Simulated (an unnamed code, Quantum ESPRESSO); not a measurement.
# 1T-TiSe2, layer by layer, part 2 of 9

Wanted: polarisability and band edges of 1T-TiSe2, layer by layer.

Quantum ESPRESSO 7.5; plane-wave DFT, PBE, GBRV ultrasoft pseudopotentials; geometry by the unnamed code with PAW datasets.

So far: Starting point; Geometry from the unnamed code, 1 layer.

**3. Self-consistent run, 1 layer: no field**

The zero-field run is the reference. tefield and dipfield are on already, so that all runs share k-points and boundary.

Level of this step: plane-wave DFT, PBE, GBRV ultrasoft pseudopotentials (Quantum ESPRESSO 7.5).

File n1.f0.in:

```
&control
  prefix = 'n1.f0'
  outdir = './out'
  pseudo_dir = './pseudo'
  calculation = 'scf'
  tprnfor = .true.
  tefield = .true.
  dipfield = .true.
/
&system
  ibrav = 0
  nat = 3
  ntyp = 2
  ecutwfc = 40
  ecutrho = 200
  occupations = 'smearing'
  smearing = 'fd'
  degauss = 0.004
  edir = 3
  emaxpos = 0.97
  eopreg = 0.04
  eamp = 0.0
  nbnd = 16
/
&electrons
  conv_thr = 1e-09
  mixing_beta = 0.4
  electron_maxstep = 120
  mixing_mode = 'plain'
/
ATOMIC_SPECIES
  Se  78.9710  se_pbe_v1.uspp.F.UPF
  Ti  47.8670  ti_pbe_v1.4.uspp.F.UPF
CELL_PARAMETERS angstrom
  3.53949315990686 0.00000000000000 0.00000000000000
  -1.76974657995343 3.06529099300060 -0.00000000000000
  0.00000000000000 -0.00000000000000 20.40493759120000
ATOMIC_POSITIONS crystal
  Se  0.666666666667 0.333333333333 0.424083632500
  Ti  -0.000000000000 -0.000000000000 0.499999988612
  Se  0.333333333333 0.666666666667 0.575916378888
K_POINTS automatic
  12 12 1 0 0 0
```

On the command line:

```sh
$ OMP_NUM_THREADS=1 mpirun -n 8 pw.x -nk 8 -in n1.f0.in > n1.f0.out
```

Log:

```text
Program PWSCF v.7.5 starts
[citation notice left out]

     Parallel version (MPI & OpenMP), running on       8 processor cores
     Number of MPI processes:                 8
     Threads/MPI process:                     1

     MPI processes distributed on     1 nodes
[...]
Current dimensions of program PWSCF are:
     Max number of different atomic species (ntypx) = 10
     Max number of k-points (npk) =  40000
     Max angular momentum in pseudopotentials (lmaxx) =  4
     Presently no symmetry can be used with electric field

     K-points division:     npool     =       8
     Subspace diagonalization in iterative solution of the eigenvalue problem:
     a serial algorithm will be used

     G-vector sticks info
     --------------------
     sticks:   dense  smooth     PW     G-vecs:    dense   smooth      PW
     Sum         613     499    163                71141    51269    9719

     Using Slab Decomposition

     bravais-lattice index     =            0
     lattice parameter (alat)  =       6.6887  a.u.
     unit-cell volume          =    1493.9796 (a.u.)^3
     number of atoms/cell      =            3
     number of atomic types    =            2
     number of electrons       =        24.00
     number of Kohn-Sham states=           16
     kinetic-energy cutoff     =      40.0000  Ry
     charge density cutoff     =     200.0000  Ry
     scf convergence threshold =      1.0E-09
     mixing beta               =       0.4000
     number of iterations used =            8  plain     mixing
     Exchange-correlation=  SLA  PW   PBX  PBC
                           (   1   4   3   4   0   0   0)

     celldm(1)=   6.688673  celldm(2)=   0.000000  celldm(3)=   0.000000
     celldm(4)=   0.000000  celldm(5)=   0.000000  celldm(6)=   0.000000

     crystal axes: (cart. coord. in units of alat)
               a(1) = (   1.000000   0.000000   0.000000 )
               a(2) = (  -0.500000   0.866025  -0.000000 )
               a(3) = (   0.000000  -0.000000   5.764932 )

     reciprocal axes: (cart. coord. in units 2 pi/alat)
               b(1) = (  1.000000  0.577350  0.000000 )
               b(2) = ( -0.000000  1.154701  0.000000 )
               b(3) = ( -0.000000  0.000000  0.173463 )

     PseudoPot. # 1 for Se read from file:
     ./pseudo/se_pbe_v1.uspp.F.UPF
     Pseudo is Ultrasoft + core correction, Zval =  6.0
     Generated by new atomic code, or converted to UPF format
     Using radial grid of  877 points,  6 beta functions with:
                l(1) =   0
                l(2) =   0
                l(3) =   1
                l(4) =   1
                l(5) =   2
                l(6) =   2
     Q(r) pseudized with  8 coefficients,  rinner =    1.300   1.300   1.300
                                                       1.300   1.300

     PseudoPot. # 2 for Ti read from file:
     ./pseudo/ti_pbe_v1.4.uspp.F.UPF
     Pseudo is Ultrasoft + core correction, Zval = 12.0
     Generated by new atomic code, or converted to UPF format
     Using radial grid of  851 points,  6 beta functions with:
                l(1) =   0
                l(2) =   0
                l(3) =   1
                l(4) =   1
                l(5) =   2
                l(6) =   2
     Q(r) pseudized with  6 coefficients,  rinner =    1.000   1.000   1.000
                                                       1.000   1.000

     atomic species   valence    mass     pseudopotential
     Se                6.00    78.97100     Se( 1.00)
     Ti               12.00    47.86700     Ti( 1.00)

     No symmetry found

   Cartesian axes

     site n.     atom                  positions (alat units)
         1        Se     tau(   1) = (   0.5000000   0.2886751   2.4448133  )
         2        Ti     tau(   2) = (   0.0000000  -0.0000000   2.8824660  )
         3        Se     tau(   3) = (  -0.0000000   0.5773503   3.3201188  )

     number of k points=    74  Fermi-Dirac smearing, width (Ry)=  0.0040
                       cart. coord. in units 2pi/alat
        k(    1) = (   0.0000000   0.0000000   0.0000000), wk =   0.0138889
        k(    2) = (   0.0000000   0.0962250   0.0000000), wk =   0.0277778
        k(    3) = (   0.0000000   0.1924501   0.0000000), wk =   0.0277778
        k(    4) = (   0.0000000   0.2886751   0.0000000), wk =   0.0277778
        k(    5) = (   0.0000000   0.3849002   0.0000000), wk =   0.0277778
        k(    6) = (   0.0000000   0.4811252   0.0000000), wk =   0.0277778
        k(    7) = (   0.0000000  -0.5773503   0.0000000), wk =   0.0138889
        k(    8) = (   0.0833333   0.0481125   0.0000000), wk =   0.0277778
        k(    9) = (   0.0833333   0.1443376   0.0000000), wk =   0.0277778
        k(   10) = (   0.0833333   0.2405626   0.0000000), wk =   0.0277778
[...]
k(   74) = (  -0.5000000  -0.8660254   0.0000000), wk =   0.0138889

     Dense  grid:    71141 G-vectors     FFT dimensions: (  32,  32, 180)

     Smooth grid:    51269 G-vectors     FFT dimensions: (  27,  27, 160)

     Initial potential from superposition of free atoms

     starting charge      22.9998, renormalised to      24.0000

     negative rho (up, down):  4.335E-03 0.000E+00

     Adding external electric field

     Computed dipole along edir(3) :
        Dipole               -0.0000 Ry au,         -0.0000 Debye
        Dipole field         -0.0000 Ry au,

        Potential amp.        0.0000 Ry
        Total length         37.0174 bohr

     Starting wfcs are   18 randomized atomic wfcs

     Self-consistent Calculation

     iteration #  1     ecut=    40.00 Ry     beta= 0.40
     Davidson diagonalization with overlap
     ethr =  1.00E-02,  avg # of iterations =  2.0

     negative rho (up, down):  4.215E-03 0.000E+00

     Adding external electric field

     Computed dipole along edir(3) :
        Dipole               -0.0004 Ry au,         -0.0011 Debye
        Dipole field         -0.0000 Ry au,

        Potential amp.        0.0003 Ry
        Total length         37.0174 bohr

     total energy              =    -206.64693398 Ry
     estimated scf accuracy    <       0.24095914 Ry

     iteration #  2     ecut=    40.00 Ry     beta= 0.40
[...]
negative rho (up, down):  4.268E-03 0.000E+00

[...]
Dipole                0.0004 Ry au,          0.0010 Debye
[...]
total energy              =    -206.65791158 Ry
     estimated scf accuracy    <       0.26436042 Ry

     iteration #  3     ecut=    40.00 Ry     beta= 0.40
[...]
negative rho (up, down):  4.256E-03 0.000E+00

[...]
Dipole               -0.0008 Ry au,         -0.0020 Debye
[...]
total energy              =    -206.69743177 Ry
     estimated scf accuracy    <       0.04031386 Ry

     iteration #  4     ecut=    40.00 Ry     beta= 0.40
[...]
negative rho (up, down):  4.233E-03 0.000E+00

[...]
Dipole                0.0057 Ry au,          0.0144 Debye
[...]
total energy              =    -206.70247431 Ry
     estimated scf accuracy    <       0.00153081 Ry

     iteration #  5     ecut=    40.00 Ry     beta= 0.40
[...]
negative rho (up, down):  4.266E-03 0.000E+00

[...]
Dipole               -0.0070 Ry au,         -0.0179 Debye
[...]
total energy              =    -206.70274262 Ry
     estimated scf accuracy    <       0.00031259 Ry

     iteration #  6     ecut=    40.00 Ry     beta= 0.40
[...]
negative rho (up, down):  4.276E-03 0.000E+00

[...]
Dipole                0.0005 Ry au,          0.0013 Debye
[...]
total energy              =    -206.70275358 Ry
     estimated scf accuracy    <       0.00028950 Ry

     iteration #  7     ecut=    40.00 Ry     beta= 0.40
[...]
negative rho (up, down):  4.283E-03 0.000E+00

[...]
Dipole                0.0004 Ry au,          0.0011 Debye
[...]
total energy              =    -206.70278860 Ry
     estimated scf accuracy    <       0.00008239 Ry

     iteration #  8     ecut=    40.00 Ry     beta= 0.40
[...]
negative rho (up, down):  4.290E-03 0.000E+00

[...]
Dipole                0.0000 Ry au,          0.0000 Debye
[...]
total energy              =    -206.70280551 Ry
     estimated scf accuracy    <       0.00000106 Ry

     iteration #  9     ecut=    40.00 Ry     beta= 0.40
[...]
negative rho (up, down):  4.294E-03 0.000E+00

[...]
Dipole               -0.0001 Ry au,         -0.0003 Debye
[...]
total energy              =    -206.70280996 Ry
     estimated scf accuracy    <       0.00000059 Ry

     iteration # 10     ecut=    40.00 Ry     beta= 0.40
[...]
negative rho (up, down):  4.297E-03 0.000E+00

[...]
Dipole               -0.0000 Ry au,         -0.0001 Debye
[...]
total energy              =    -206.70281004 Ry
     estimated scf accuracy    <       0.00000015 Ry

     iteration # 11     ecut=    40.00 Ry     beta= 0.40
[...]
negative rho (up, down):  4.299E-03 0.000E+00

[...]
Dipole                0.0000 Ry au,          0.0001 Debye
[...]
total energy              =    -206.70281006 Ry
     estimated scf accuracy    <       0.00000001 Ry

     iteration # 12     ecut=    40.00 Ry     beta= 0.40
[...]
negative rho (up, down):  4.301E-03 0.000E+00

[...]
Dipole                0.0000 Ry au,          0.0000 Debye
[...]
total energy              =    -206.70281007 Ry
     estimated scf accuracy    <          4.1E-09 Ry

     iteration # 13     ecut=    40.00 Ry     beta= 0.40
[...]
negative rho (up, down):  4.303E-03 0.000E+00

[...]
Dipole               -0.0001 Ry au,         -0.0003 Debye
[...]
End of self-consistent calculation

          k = 0.0000 0.0000 0.0000 (  6401 PWs)   bands (ev):

   -59.1073 -35.3295 -35.3139 -35.3139 -15.0724 -14.1554  -5.9277  -3.6346
    -3.6346  -2.8614  -1.0038  -1.0038  -0.9879  -0.9879  -0.6461   2.0195

          k = 0.0000 0.0962 0.0000 (  6411 PWs)   bands (ev):

   -59.1068 -35.3282 -35.3196 -35.3152 -15.0002 -14.1219  -5.8378  -3.9562
    -3.6149  -2.6169  -1.8512  -1.5230  -0.8705  -0.5084  -0.3603   1.6353

          k = 0.0000 0.1925 0.0000 (  6379 PWs)   bands (ev):

   -59.1055 -35.3354 -35.3248 -35.3188 -14.7936 -14.0280  -5.5829  -4.4774
    -3.5743  -3.0297  -2.3816  -1.9945  -0.9807  -0.1656  -0.1000   1.1192

          k = 0.0000 0.2887 0.0000 (  6378 PWs)   bands (ev):

   -59.1037 -35.3567 -35.3236 -35.3202 -14.4853 -13.8937  -5.2490  -4.9627
    -4.1551  -3.5645  -2.4988  -2.3275  -1.1703  -0.0332   0.0617   1.0971

          k = 0.0000 0.3849 0.0000 (  6360 PWs)   bands (ev):

   -59.1019 -35.3779 -35.3285 -35.3156 -14.1369 -13.7524  -5.6115  -5.1661
    -4.5197  -3.6255  -2.8893  -2.4826  -1.3389  -0.0502   0.1727   1.4998

          k = 0.0000 0.4811 0.0000 (  6374 PWs)   bands (ev):

   -59.1006 -35.3934 -35.3321 -35.3123 -13.8448 -13.6459  -6.2268  -5.4045
    -4.2192  -3.7125  -3.2314  -2.5186  -1.4452  -0.0984   0.2380   1.8725

[...]
the Fermi energy is    -1.4838 ev

!    total energy              =    -206.70281007 Ry
     estimated scf accuracy    <          7.1E-10 Ry
     smearing contrib. (-TS)   =      -0.00064995 Ry
     internal energy E=F+TS    =    -206.70216012 Ry

     The total energy is F=E-TS. E is the sum of the following terms:
     one-electron contribution =    -808.53066502 Ry
     hartree contribution      =     404.30752692 Ry
     xc contribution           =     -77.42951631 Ry
     ewald contribution        =     274.95049430 Ry
     electric field correction =       0.00000000 Ry

     convergence has been achieved in  13 iterations

     negative rho (up, down):  4.303E-03 0.000E+00

     Forces acting on atoms (cartesian axes, Ry/au):

     atom    1 type  1   force =    -0.00000003   -0.00000005   -0.00016121
     atom    2 type  2   force =     0.00000009    0.00000007   -0.00000844
     atom    3 type  1   force =    -0.00000006   -0.00000002    0.00016965

     Total force =     0.000234     Total SCF correction =     0.000148
     SCF correction compared to forces is large: reduce conv_thr to get better values

[...]
=------------------------------------------------------------------------------=
   JOB DONE.
=------------------------------------------------------------------------------=
```

Read from the output:

| Item | Value |
| --- | --- |
| free energy | -2812.3350 eV |
| energy at zero smearing | -2812.3306 eV |
| Fermi energy | -1.484 eV |
| dipole along the normal | -6.25e-5 e·Å |
| valence top, on the run's zero | -1.004 eV |
| conduction bottom, on the run's zero | -1.486 eV |

By band count these two levels touch or overlap: there is no gap, and they are no band edges.

The run needed 13 iterations to bring the estimated error under 1e-09 Ry.

**4. Electrostatic potential, 1 layer**

The vacuum level is read from the electrostatic potential (plot_num = 11), averaged over planes.

File n1.f0.pot.in:

```
&inputpp
  prefix = 'n1.f0'
  outdir = './out'
  filplot = 'n1.f0.pot.dat'
  plot_num = 11
/
```

On the command line:

```sh
$ OMP_NUM_THREADS=1 mpirun -n 8 pp.x -in n1.f0.pot.in > n1.f0.pot.out
```

Log:

```text
[banner, memory and clock lines left out]
Program POST-PROC v.7.5 starts

          URL

     ./out/n1.f0.save/

     IMPORTANT: XC functional enforced from input :
     Exchange-correlation= PBE
                           (   1   4   3   4   0   0   0)
     Any further DFT definition will be discarded
     Please, verify this is what you really want

     negative rho (up, down):  4.303E-03 0.000E+00

     Adding external electric field

     Computed dipole along edir(3) :
        Dipole               -0.0001 Ry au,         -0.0003 Debye
        Dipole field         -0.0000 Ry au,

        Potential amp.        0.0001 Ry
        Total length         37.0174 bohr

     Calling punch_plot, plot_num =  11

     Adding external electric field

     Computed dipole along edir(3) :
        Dipole               -0.0001 Ry au,         -0.0003 Debye
        Dipole field         -0.0000 Ry au,

        Potential amp.        0.0001 Ry
        Total length         37.0174 bohr

     Writing data to file  n1.f0.pot.dat
     Message from routine chdens:
     namelist plot not found or invalid, exiting
```

This step gave:

- work function of the upper face: 5.360 eV
- slope of the potential above: 2.22e-5 eV/Å
- upper vacuum line continued to the top atoms, over the Fermi level: 5.360 eV
- work function of the lower face: 5.359 eV
- slope of the potential below: -2.03e-5 eV/Å
- lower vacuum line continued to the bottom atoms, over the Fermi level: 5.359 eV

Electrostatic potential energy of an electron, with the sawtooth; zero at the Fermi level. The potential energy, planar mean by z:

| z (Å) | potential energy, planar mean (eV) |
| --- | --- |
| 0 | 5.36 |
| 1 | 5.36 |
| 2 | 5.36 |
| 3 | 5.36 |
| 4 | 5.36 |
| 5 | 5.36 |
| 6 | 5.34 |
| 7 | 5.03 |
| 8 | -1.36 |
| 9 | -10.1 |
| 10 | -11.9 |
| 11 | -4.66 |
| 12 | -10.6 |
| 13 | 4.24 |
| 14 | 5.30 |
| 15 | 5.36 |
| 16 | 5.36 |
| 17 | 5.36 |
| 18 | 5.36 |
| 19 | 5.36 |
| 20 | 5.36 |

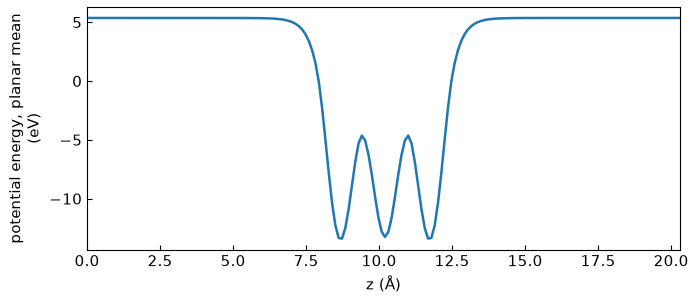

Potential energy, planar mean, plotted against z.

**5. Ground state, 1 layer: field 0.1 V/Å**

eamp is the field in Hartree atomic units (1 a.u. = 51.42 V/Å). With dipfield on, it is the field in the vacuum beside an isolated sheet. The run starts from the density of the one before.

n1.f1.in is the input of step 3 with these lines changed:

```diff
@@ -1,3 +1,3 @@
 &control
-  prefix = 'n1.f0'
+  prefix = 'n1.f1'
   outdir = './out'
@@ -21,3 +21,3 @@
   eopreg = 0.04
-  eamp = 0.0
+  eamp = 0.00194469
   nbnd = 16
@@ -29,2 +29,3 @@
   mixing_mode = 'plain'
+  startingpot = 'file'
 /
```

On the command line:

```sh
$ cp -r out/n1.f0.save out/n1.f1.save
$ OMP_NUM_THREADS=1 mpirun -n 8 pw.x -nk 8 -in n1.f1.in > n1.f1.out
```

Log:

```text
[banner, memory and clock lines left out]
Program PWSCF v.7.5 starts
[...]
number of electrons       =        24.00
     number of Kohn-Sham states=           16
     kinetic-energy cutoff     =      40.0000  Ry
     charge density cutoff     =     200.0000  Ry
[...]
number of k points=    74  Fermi-Dirac smearing, width (Ry)=  0.0040
[...]
Dense  grid:    71141 G-vectors     FFT dimensions: (  32,  32, 180)
[...]
The initial density is read from file :
[...]
negative rho (up, down):  4.303E-03 0.000E+00
[...]
Starting wfcs are   18 randomized atomic wfcs
[...]
negative rho (up, down):  4.299E-03 0.000E+00
[...]
estimated scf accuracy    <       0.01203680 Ry
[...]
negative rho (up, down):  4.294E-03 0.000E+00
[...]
estimated scf accuracy    <       0.15499129 Ry
[...]
negative rho (up, down):  4.295E-03 0.000E+00
[...]
estimated scf accuracy    <       0.00042014 Ry
[...]
negative rho (up, down):  4.297E-03 0.000E+00
[...]
estimated scf accuracy    <       0.00000645 Ry
[...]
negative rho (up, down):  4.299E-03 0.000E+00
[...]
estimated scf accuracy    <       0.00000126 Ry
[...]
negative rho (up, down):  4.300E-03 0.000E+00
[...]
estimated scf accuracy    <       0.00000028 Ry
[...]
negative rho (up, down):  4.301E-03 0.000E+00
[...]
estimated scf accuracy    <       0.00000011 Ry
[...]
negative rho (up, down):  4.301E-03 0.000E+00
[...]
estimated scf accuracy    <       0.00000004 Ry
[...]
negative rho (up, down):  4.302E-03 0.000E+00
[...]
estimated scf accuracy    <          1.3E-09 Ry
[...]
negative rho (up, down):  4.302E-03 0.000E+00
[...]
estimated scf accuracy    <          1.1E-09 Ry
[...]
negative rho (up, down):  4.302E-03 0.000E+00
[...]
Computed dipole along edir(3) :
        Dipole                0.0603 Ry au,          0.1533 Debye
        Dipole field          0.0005 Ry au,
        E field amplitude [Ha a.u.]:  1.9447E-03
        Potential amp.        0.1064 Ry
        Total length         37.0174 bohr
[...]
the Fermi energy is    -1.4691 ev
!    total energy              =    -206.70292727 Ry
     estimated scf accuracy    <          1.6E-10 Ry
     smearing contrib. (-TS)   =      -0.00064991 Ry
     internal energy E=F+TS    =    -206.70227737 Ry
[...]
one-electron contribution =    -808.52980336 Ry
     hartree contribution      =     404.30672556 Ry
     xc contribution           =     -77.42948984 Ry
     ewald contribution        =     274.95049430 Ry
     electric field correction =      -0.00020403 Ry
     convergence has been achieved in  11 iterations
     negative rho (up, down):  4.302E-03 0.000E+00
[...]
Total force =     0.001061     Total SCF correction =     0.000067
[...]
```

Numbers from this step:

```
free energy                          : -2812.3366 eV
energy at zero smearing              : -2812.3322 eV
Fermi energy                         : -1.469 eV
dipole along the normal              : 0.03192 e·Å
valence top, on the run's zero       : -0.9892 eV
conduction bottom, on the run's zero : -1.471 eV
```

By band count these two levels touch or overlap: there is no gap, and they are no band edges.

**6. Electrostatic potential, 1 layer**

File n1.f1.pot.in:

```
&inputpp
  prefix = 'n1.f1'
  outdir = './out'
  filplot = 'n1.f1.pot.dat'
  plot_num = 11
/
```

On the command line:

```sh
$ OMP_NUM_THREADS=1 mpirun -n 8 pp.x -in n1.f1.pot.in > n1.f1.pot.out
```

Numbers from this step:

| Property | Result |
| --- | --- |
| slope of the potential above | 0.1000 eV/Å |
| upper vacuum line continued to the top atoms, over the Fermi level | 5.249 eV |
| slope of the potential below | 0.09997 eV/Å |
| lower vacuum line continued to the bottom atoms, over the Fermi level | 5.471 eV |

The slope in the vacuum is 0.100 eV/Å for an applied 0.10 V/Å, as it should be.

[end of part 2 of 9]

[Logs are printed without paths, hosts, clocks, repeated set-up lines and the standing remarks that a program may print on its own settings, such as how far it seeks lower states.]

[Hosts, paths, dates, database ids (printed as entryN), source tags and the programs' standing remarks are cut or masked in the printed files.]

[Maps of the electrostatic potential energy from the unnamed code leave out the sawtooth potential of an applied field or a dipole correction, so their vacuum need not be flat; planar profiles and work functions include it.]
